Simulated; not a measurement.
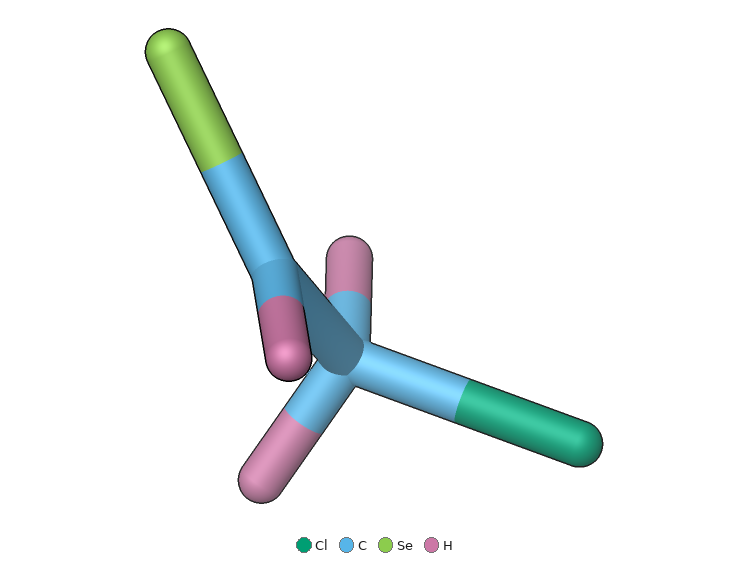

The structure as it stands in the input.

Input file:

```yaml
crystal:
  periodic: [false, false, false]
  atoms:
    - {symbol: Cl, position_ang: [-1.677193, 0.265391, 1.133019]}
    - {symbol: C, position_ang: [-0.239689, 0.574356, 0.115525]}
    - {symbol: C, position_ang: [0.471375, -0.695884, -0.157490]}
    - {symbol: Se, position_ang: [0.985355, -1.218698, -1.743462]}
    - {symbol: H, position_ang: [-0.565609, 1.063742, -0.799377]}
    - {symbol: H, position_ang: [0.403354, 1.249619, 0.687188]}
    - {symbol: H, position_ang: [0.683507, -1.306425, 0.718997]}
basis:
  gaussian: {orbitals: "6-31G*"}
hamiltonian: {xc: {name: PBE}, dispersion: d3bj}
md: {timestep: 0.5 fs, n_steps: 30, ensemble: nve, temperature: 300, initial_velocities: maxwell_boltzmann, seed: 665}
```

It was started with:

```sh
dft run in.yaml --threads 2 --pin off --events-out ev --progress --plain --max-ram 4352MiB
```

Result (its end):

```
mean field -79968.15883532 eV, -2938.7756328330 hartree, gradient 1.4e-5 eV, S^2 0.000000; 1 other end points of the search recorded, 0 dependent functions left out
the calculation of the forces begins
reference -79968.15886271 eV, -2938.7756338396 hartree; 33, 33 occupied and 57, 57 virtual orbitals, 1057 factors
md step    30: t =    15.00 fs  T =   190.1 K  F+E_penalty+E_count = -79968.33140664 eV  E_kin = 0.122863 eV  conserved = -79968.20854365 eV  (50 SCF iters)
Total energy: -79968.33143403 eV, -2938.7819757187 hartree
Atom 0 at    -1.687675     0.252483     1.127731 Å, force     0.128240     0.193720    -0.239950 eV/Å
Atom 1 at    -0.195001     0.608729     0.090162 Å, force    -0.449028    -1.088977     0.620192 eV/Å
Atom 2 at     0.515301    -0.700882    -0.093617 Å, force    -0.287461    -0.309267    -0.079096 eV/Å
Atom 3 at     0.977355    -1.217452    -1.747546 Å, force     0.097305    -0.099734     0.643506 eV/Å
Atom 4 at    -0.513594     1.038063    -0.852659 Å, force    -0.191695     0.196483    -0.369810 eV/Å
Atom 5 at     0.370518     1.323279     0.670125 Å, force     0.518268     0.498258     0.381699 eV/Å
Atom 6 at     0.603830    -1.348110     0.836391 Å, force     0.184372     0.609517    -0.956541 eV/Å
Dipole moment:     0.183603     0.216794     0.106322 e Å
```

The run converged.

Run time: the run behind this (7 atoms in its input) took 47 s of wall time on 2 threads of Arm Neoverse V1. The host was shared, and the program was a development build.
